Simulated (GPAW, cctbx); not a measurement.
# Bonding in LiCu2SnF6 as X-rays see it

Question: by how much does bonding change the X-ray structure factors of LiCu2SnF6, how firmly does DFT give the change, and what does a routine refinement make of it?

The start was made by putting kin elements into a known structure type; the compound need not exist, or be stable, in this form. All numbers below are calculated.

### 1. Relax the structure

The density hangs on the geometry, so cell and atoms are relaxed first, with the symmetry held. The cutoff is set higher than for the density because stress converges slowly with plane waves.

Settings: GPAW 26.7.0, PBE, 900 eV, 3×3×3 k-points, Fermi–Dirac width 0.05 eV, BFGS to 0.03 eV/Å.

```text
cell
1.0
     0.000000000    3.932000000    3.932000000
     3.932000000    0.000000000    3.932000000
     3.932000000    3.932000000    0.000000000
Sn Cu F Li
1 2 6 1
Direct
0.000000000 0.000000000 0.000000000
0.750000000 0.750000000 0.750000000
0.250000000 0.250000000 0.250000000
0.766600000 0.766600000 0.233400000
0.233400000 0.233400000 0.766600000
0.766600000 0.233400000 0.766600000
0.233400000 0.766600000 0.766600000
0.233400000 0.766600000 0.233400000
0.766600000 0.233400000 0.233400000
0.500000000 0.500000000 0.500000000
```

```console
$ OMP_NUM_THREADS=1 mpirun -n 4 gpaw python run.py > gpaw.log
```

```text
BFGS:    0      -38.715308        4.880390
BFGS:    1      -40.271543        2.195847
BFGS:    2      -40.791610        0.603263
BFGS:    3      -40.860915        0.279894
...
BFGS:    8      -40.971668        0.218293
BFGS:    9      -40.992996        0.093108
BFGS:   10      -40.994513        0.010545
cell  5.6972 5.6972 5.6972  60.00 60.00 60.00
volume 130.760 A^3, largest force 0.010 eV/A, largest stress 0.10 GPa
```

After 10 steps the volume has changed by +7.5 % and the energy by -2.279 eV; the largest stress left is 0.10 GPa. It took 2.8 min on 4 cores of Arm Neoverse V1 (shared host), peak memory 1.5 GiB.

Relaxed structure: Fm-3m (no. 225), a = 8.0571 Å, b = 8.0571 Å, c = 8.0571 Å, α = 90.00°, β = 90.00°, γ = 90.00°.

| atom | mult. | x | y | z |
| --- | --- | --- | --- | --- |
| Sn1 | 4 | 0 | 0 | 0 |
| Cu1 | 8 | 1/4 | 1/4 | 3/4 |
| F1 | 24 | 0 | 0 | 0.7496 |
| Li1 | 4 | 1/2 | 0 | 0 |

### 2. The all-electron density

X-rays see the whole electron density, so the PAW density is rebuilt with its core regions. Subtracting spherical free atoms from the same code cancels the cores and leaves the deformation density Δρ, the part due to bonding.

Settings: PBE, 550 eV, 4×4×4 k-points, Fermi–Dirac width 0.05 eV; primitive cell of 10 atoms.

```console
$ OMP_NUM_THREADS=1 mpirun -n 4 gpaw python run.py > gpaw.log
```

```text
|iter:   1|       0s |  -45.050795 | -0.12 |       |
|iter:   2|       1s |  -43.611186 | -1.46 | -1.10 |
|iter:   3|       2s |  -40.881990 | -0.75 | -1.17 |
...
|iter:   9|       7s |  -40.280117c| -5.98 | -4.00c|
|iter:  10|       8s |  -40.280117c| -7.04 | -4.25c|
|iter:  11|       9s |  -40.280117c| -7.43c| -4.59c|
```

```text
grid (64, 64, 64)  electrons 165.000  moved by bonding 1.876 e
deformation density beyond 0.5 A of the nuclei: max 0.193, min -0.132 e/A^3
atom        x       y       z   Voronoi charge  moment
Sn1    0.0000  0.0000  0.0000      0.544       0.00
Cu2    0.7500  0.7500  0.7500      0.320       0.00
Cu3    0.2500  0.2500  0.2500      0.320       0.00
F 4    0.7496  0.7496  0.2504     -0.206       0.00
F 5    0.2504  0.2504  0.7496     -0.206       0.00
F 6    0.7496  0.2504  0.7496     -0.206       0.00
F 7    0.2504  0.7496  0.7496     -0.206       0.00
F 8    0.2504  0.7496  0.2504     -0.206       0.00
F 9    0.7496  0.2504  0.2504     -0.206       0.00
Li10   0.5000  0.5000  0.5000      0.049       0.00
mean inner potential of superposed free atoms 13.453 V
total magnetic moment 0.000 muB
```

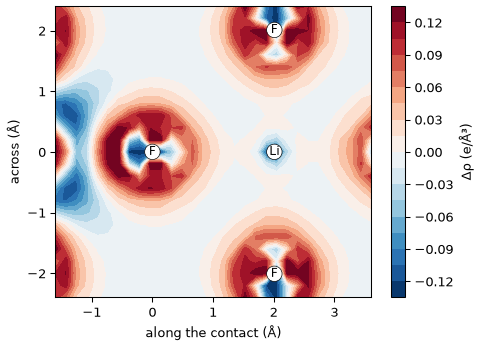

Deformation density in a plane through the shortest contact of the F atom at the origin; red gains electrons, blue loses them.

F gains most (-0.21 e) and Sn loses most (+0.54 e); F is the most electronegative element, but the order of the others doesn't follow electronegativity. Such charges fall far short of formal ones, since overlapping free atoms already put density on their neighbours. Along the shortest contact from the F atom at the map's origin, F–Li at 2.01 Å, Δρ is +0.03 e/Å³ at the midpoint and highest, +0.09, 0.63 Å from F (points within 0.5 Å of a nucleus left out): little sits at the middle, as in a polar contact, whose build-up shifts to the more electronegative atom. At the midpoints of other shortest contacts it is 0.00 (Sn–F, 2.02 Å), -0.01 (F–F, 2.84 Å) and -0.01 (Cu–F, 2.85 Å) e/Å³. Point values carry grid noise of about 0.01 e/Å³. The run needed 11 iterations, 19 s.

### 3. From the density to structure factors

The Fourier components of Δρ, added to those of the free atoms, give the static X-ray structure factors; the Mott–Bethe relation turns them into the Fourier components V of the potential that fast electrons feel.

```text
static structure factors of the conventional cell: F in electrons, V (Mott-Bethe) in volts
   h  k  l      d  |F| table  |F| free   |F| DFT   change   |V| free  |V| DFT  change %
   1  1  1  4.6518   174.553   174.635   173.171   -1.464     2.434    2.712     11.4
   0  2  0  4.0286    41.260    41.520    43.247    1.726     1.491    1.245    -16.5
   0  2  2  2.8486   312.703   312.101   309.620   -2.481     4.260    4.436      4.1
   1  3  1  2.4293   153.076   153.081   152.988   -0.093     1.815    1.820      0.3
   2  2  2  2.3259   174.110   171.837   176.050    4.213     3.042    2.842     -6.6
   0  4  0  2.0143   471.972   469.644   473.579    3.935     6.768    6.628     -2.1
   1  3  3  1.8484   139.594   139.549   139.648    0.100     1.477    1.474     -0.2
   0  4  2  1.8016    27.840    28.714    29.643    0.929     0.662    0.636     -4.0
   2  4  2  1.6446   262.246   261.246   261.464    0.218     2.625    2.620     -0.2
   3  3  3  1.5506   129.609   129.546   129.395   -0.151     1.265    1.268      0.3
   1  5  1  1.5506   128.126   128.070   128.904    0.834     1.237    1.219     -1.4
   0  4  4  1.4243   383.482   382.380   383.491    1.111     4.935    4.916     -0.4
   1  5  3  1.3619   120.352   120.310   120.647    0.337     1.092    1.086     -0.5
   2  4  4  1.3429    23.891    24.252    24.193   -0.060     0.438    0.439      0.2
```

The largest X-ray change is +4.21 e on 222, 2.5 % of |F|. For electrons V goes as (Z − F)/g², so a change of F counts against Z − F, which is small at low angle and wherever the atoms' terms cancel: |V| of 020 moves by -16.5 % (1.49 to 1.25 V) against +4.2 % in |F|. The tabulated Hartree–Fock atoms differ from the free DFT atoms by up to 2.33 e, so the choice of reference atom matters too.

### 4. Which functional?

The same geometry is run with other functionals, to see whether the bonding signal is larger than the spread between approximations. Free atoms are LDA for LDA and PBE otherwise; meta-GGAs and hybrids keep PBE cores. Any other changed setting is in the row's label.

```
   run  ΔF 222 (e)  ΔF 040 (e)  ΔF 022 (e)  q(F) (e)  moved (e)  time
   PBE      +4.213      +3.935      -2.481    -0.206      1.876  19 s
   LDA      +3.713      +3.432      -2.466    -0.201      1.745  19 s
r2SCAN      +4.865      +4.611      -2.555    -0.222      2.120  33 s
```

At the base's settings ΔF(222) spans +3.713 to +4.865 e, a spread of 27 % of the PBE value; over the three listed reflections the spread is at most 30 %, so the sign holds and the size hangs on the functional. Times are from shared hosts.

### 5. Refining ordinary atoms against data with bonding

Routine crystallography fits spherical atoms. To see the bias, intensities are simulated from tabulated atoms plus the DFT change ΔF, so that bonding alone can misfit (5984 reflections of the full sphere, merged to the counts below, to 0.45 Å, 1.5 % proportional noise plus counting noise, assumed isotropic U as listed, Δρ smeared by the mean U) and refined with cctbx over different ranges.

```
                    range  data      R1  GooF  U Sn1 (true 0.0043)  U Cu1 (true 0.0053)  U F1 (true 0.0075)  U Li1 (true 0.0091)  largest shift (Å)  Δρ max, min (e/Å³)
                 all data   191  0.0035  1.24               0.0043               0.0053              0.0075               0.0094             0.0004         0.20, -0.18
 low resolution, d > 0.84    40  0.0039  1.84               0.0043               0.0053              0.0075               0.0094             0.0008         0.10, -0.11
     high order, d < 0.75   138  0.0029  1.01               0.0043               0.0053              0.0074               0.0094             0.0002         0.13, -0.22
occupancies free, d > 0.7    64  0.0035  1.54               0.0044               0.0053              0.0082               0.0096             0.0007         0.13, -0.11
```

With all data GooF is 1.24, diluted by the many high-angle data; the misfit shows at low resolution; the top residual peak, near noise level, lies 0.04 Å from F and 1.97 Å from Li, on the atom. No U is off by more than 3 s.u. at low resolution. With Sn1 held at 1 and the scale free, the other occupancies refine to Cu1 1.000(0.002), F1 1.015(0.005) and Li1 0.999(0.032), within three s.u. of full.

### 6. Answer

Bonding moves 1.88 e in the primitive cell of LiCu2SnF6 and changes the structure factors of the conventional cell in the table above by at most 4.21 e (222, 2.5 %), and among reflections above 2 % of the strongest by up to 4.2 % (020). The shortest bond, F–Li, has Δρ = +0.03 e/Å³ at its midpoint, low for a shared bond; with the charge transfer this is a polar contact. At the base's settings ΔF(222) spans +3.713 to +4.865 e, a spread of 27 % of the PBE value; over the three listed reflections the spread is at most 30 %, so the sign holds and the size hangs on the functional. With all data GooF is 1.24, diluted by the many high-angle data. Limits: static density, frozen cores, no spin–orbit coupling; no Hubbard U on Cu.

[Outputs are excerpts: Python notices, other lines and further rows are left out; steps that failed or that the build refused (PBEsol, TPSS) are not shown.]

[Logs are printed without paths, hosts, clocks, repeated set-up lines and the standing remarks that a program may print on its own settings, such as how far it seeks lower states.]
